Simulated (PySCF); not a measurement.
## Run report: C₆H₁₅ClSeSi, NMR shielding calculation

C₆H₁₅ClSeSi (Me2SiCl(SeBu)), SMILES CCCC[Se][Si](C)(C)Cl, computed with GIAO B97-2/6-31G* NMR shielding, non-relativistic, gas phase (PySCF 2.14.0).

The geometry comes from this level: GFN2-xTB. Figures and captions count atoms from 1; the log counts them from 0 in places.

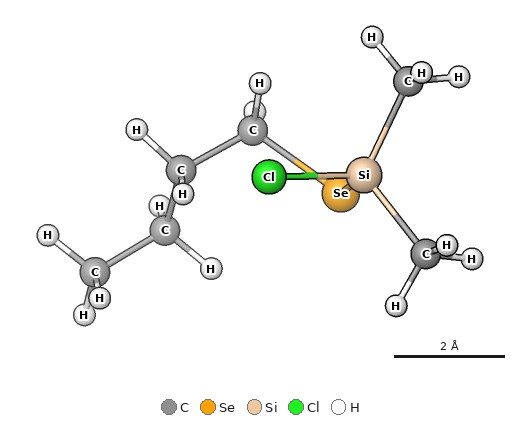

Figure 1. The structure as given in the input (ball-and-stick view, seen at a tilt).

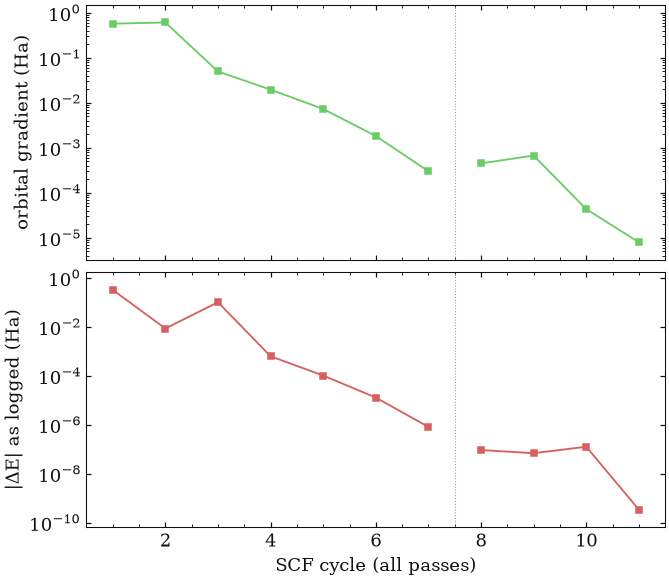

Figure 2. Convergence of the self-consistent field: orbital gradient and size of the energy change against the SCF cycle. The dotted line marks the change from a coarse to the final integration grid. The first 7 cycles use a coarse grid, the final grid takes over at cycle 8, and the field converges after 11 cycles in all.

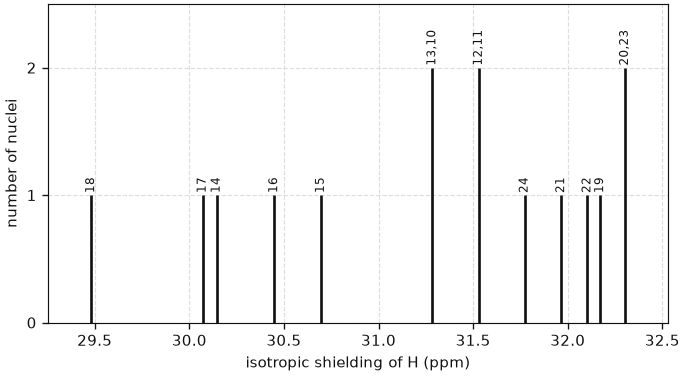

Figure 3. Isotropic shieldings of the hydrogen nuclei in this fixed geometry, labelled by atom number; shielding grows to the right, so chemical shift grows to the left. The least shielded is H18 (29.5 ppm), the most shielded H23 (32.3 ppm).

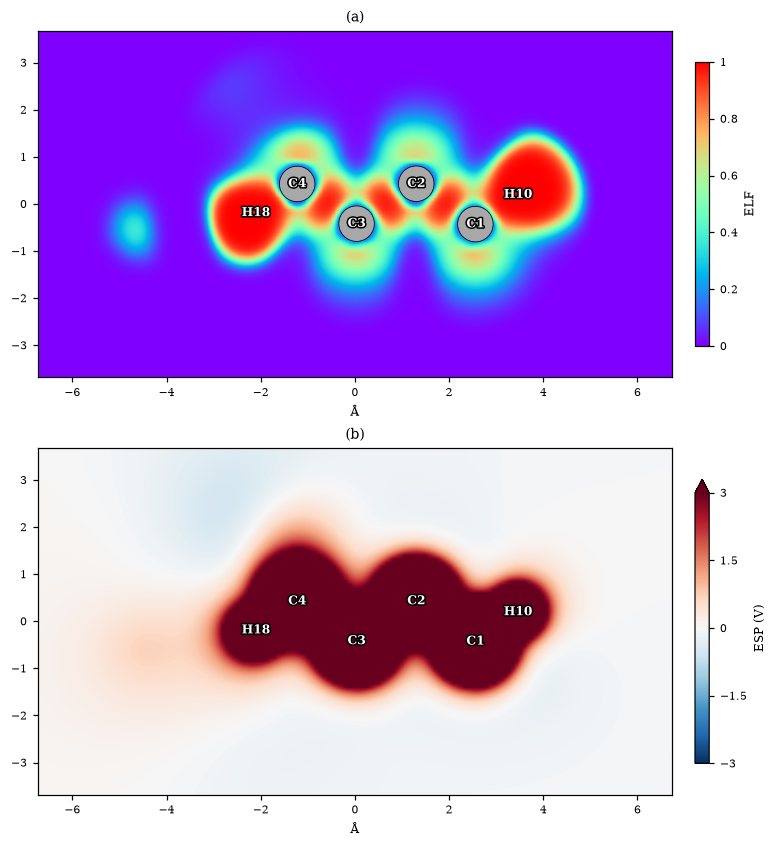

Figure 4. (a) electron localisation function; (b) electrostatic potential on the plane of atoms C2, C3 and C4. Grey discs, where drawn, cover atomic cores. The plane passes through C and H nuclei. C–C (1.52 Å): the ELF peaks at about 0.95 between the atoms (localised, shared-pair bonding). C–H (1.09 Å): the ELF climbs to about 1 towards the hydrogen, as it does in any bond to H; a covalent bond by its length.

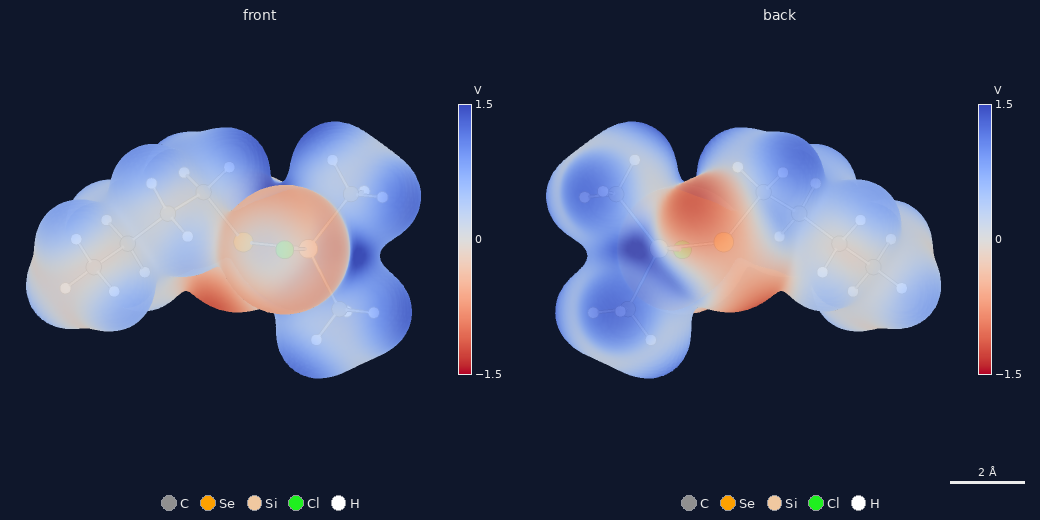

Figure 5. The electrostatic potential painted on the density surface at 0.004 e/bohr³, seen face on and from behind; the colour scale runs from red (negative) to blue (positive). Its dipole moment is 1.18 D.

These pictures come from the run below.

### The input
```
{"job": {"xc": "B97-2", "basis": "6-31G*", "kind": "nmr", "pop": true}, "charge": 0, "multiplicity": 1}
C     -3.829019    -0.407411     0.195346
C     -2.712257     0.308254    -0.551887
C     -1.625946     0.808930     0.394003
C     -0.473163     1.464287    -0.343243
Se     0.573772     0.197632    -1.453501
Si     2.110400    -0.536619     0.105586
C      2.823039    -2.154687    -0.589511
C      3.448674     0.794109     0.383304
Cl     1.223112    -0.894084     1.908551
H     -4.591138    -0.754170    -0.498317
H     -3.436845    -1.267434     0.733710
H     -4.297822     0.261622     0.914342
H     -3.124660     1.153093    -1.108849
H     -2.260087    -0.376155    -1.275554
H     -2.050649     1.546886     1.081260
H     -1.253758    -0.023836     0.994399
H     -0.834385     2.222478    -1.039500
H      0.233417     1.923684     0.348151
H      3.671703    -2.493855    -0.004637
H      3.151111    -2.011112    -1.614251
H      2.076140    -2.942892    -0.588925
H      4.201802     0.451492     1.086174
H      3.944971     1.039229    -0.550548
H      3.019851     1.710321     0.780159
```

The first line tells a small driver script what to run in PySCF; the rest is the geometry in Å.

Launch command:
```bash
OMP_NUM_THREADS=1 python <driver script> task.json out
```

### What the program printed
```
coarse grid: 88224 points
cycle   1  E = -3389.1922677515  dE = -3.253e-01  |g| = 5.777e-01  |ddm| = 4.272e+00
cycle   2  E = -3389.1836535987  dE =  8.614e-03  |g| = 6.128e-01  |ddm| = 1.323e+00
cycle   3  E = -3389.2860770602  dE = -1.024e-01  |g| = 4.993e-02  |ddm| = 6.742e-01
cycle   4  E = -3389.2867078103  dE = -6.308e-04  |g| = 1.965e-02  |ddm| = 9.405e-02
cycle   5  E = -3389.2868110266  dE = -1.032e-04  |g| = 7.294e-03  |ddm| = 3.167e-02
cycle   6  E = -3389.2868240117  dE = -1.299e-05  |g| = 1.830e-03  |ddm| = 9.239e-03
cycle   7  E = -3389.2868248325  dE = -8.208e-07  |g| = 3.016e-04  |ddm| = 2.107e-03
final grid: 184576 points
cycle   8  E = -3389.2867418548  dE = -9.322e-08  |g| = 4.497e-04  |ddm| = 2.605e-03
cycle   9  E = -3389.2867417856  dE =  6.918e-08  |g| = 6.727e-04  |ddm| = 1.265e-03
cycle  10  E = -3389.2867419127  dE = -1.271e-07  |g| = 4.324e-05  |ddm| = 7.518e-04
cycle  11  E = -3389.2867419130  dE = -3.420e-10  |g| = 7.928e-06  |ddm| = 4.856e-05
converged SCF energy = -3389.2867419130

GIAO shielding tensors (ppm)
atom      isotropic    diamagn.    paramagn.     s11        s22        s33       span
  0 C      179.246     245.894     -66.648    169.075    173.712    194.952     25.877
  1 C      171.814     246.060     -74.246    158.124    174.184    183.135     25.011
  2 C      160.376     247.312     -86.936    151.422    153.712    175.993     24.571
  3 C      163.285     248.760     -85.475    140.551    169.375    179.931     39.380
  4 Se    1969.025    3004.096   -1035.071   1701.289   1928.478   2277.309    576.020
  5 Si     359.841     880.112    -520.271    334.416    369.516    375.592     41.177
  6 C      189.268     251.845     -62.577    181.503    184.406    201.896     20.393
  7 C      186.443     251.650     -65.206    170.644    188.225    200.461     29.817
  8 Cl     934.639    1152.061    -217.423    869.861    940.525    993.531    123.670
  9 H       31.286      28.613       2.673     26.623     28.566     38.671     12.048
 10 H       31.530      29.767       1.763     26.791     31.252     36.548      9.757
 11 H       31.529      29.361       2.168     27.280     29.577     37.730     10.451
 12 H       31.281      31.948      -0.666     25.849     31.222     36.773     10.924
 13 H       30.144      31.668      -1.524     23.917     31.294     35.221     11.305
 14 H       30.695      32.866      -2.171     25.479     29.966     36.641     11.162
 15 H       30.448      33.453      -3.005     23.480     31.646     36.219     12.739
 16 H       30.070      32.243      -2.173     23.448     28.973     37.790     14.343
 17 H       29.481      33.275      -3.794     23.100     30.164     35.179     12.079
 18 H       32.171      28.422       3.748     27.547     29.514     39.451     11.903
 19 H       32.297      29.902       2.395     27.489     30.715     38.686     11.196
 20 H       31.965      30.969       0.995     27.429     30.697     37.768     10.339
 21 H       32.103      28.806       3.297     27.590     29.554     39.166     11.575
 22 H       32.307      29.698       2.609     27.982     30.016     38.922     10.940
 23 H       31.772      31.418       0.354     27.364     31.345     36.606      9.242
```

### Summary

```csv
quantity,value
outcome,converged
total energy,−3389.286742 hartree
HOMO,−6.08 eV
LUMO,0.18 eV
dipole moment,1.18 D
"isotropic shielding, C",160.4 to 189.3 ppm
"isotropic shielding, Se",1969.0 ppm
"isotropic shielding, Si",359.8 ppm
"isotropic shielding, Cl",934.6 ppm
"isotropic shielding, H",29.5 to 32.3 ppm
hardware,"1 CPU thread, shared host"
wall time,60 s
peak memory,1 GiB
```

Spin–orbit coupling is left out, which matters for the heavy atoms.

Hardware used: one thread of Arm Neoverse V1. The machine was shared with other jobs.
